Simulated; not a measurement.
# Screening of a field by eight layers of AlP(110)

Eight layers of AlP(110) in a weak electric field along the normal (PBE in the unnamed code), with the atoms held in place. The curve is the change of the local field over that of the applied one, averaged over planes and then over 1.9 Å along z; ticks mark the 10 atomic layers.

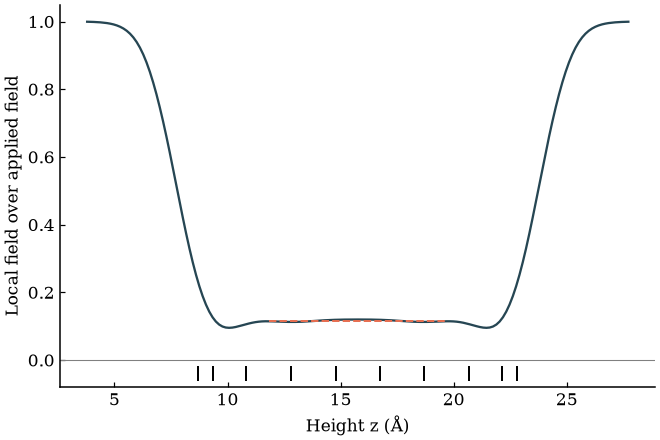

At the edges of the plot the field comes close to the applied one. In the middle it averages 0.12 of the applied field (dashed), whose inverse, about 8.6, is a rough figure for the permittivity of the interior across the layers, from the electrons alone since the atoms are held.

Values given without a source come from calculations.

Measured cost of this study's runs, whether or not they are used above (unnamed code, SCF, PBE, AlP, 16 atoms, k-mesh 8×6×1, cutoff 420 eV): 2 runs, 15 s each, on 8 threads of Arm Neoverse V1, shared host.
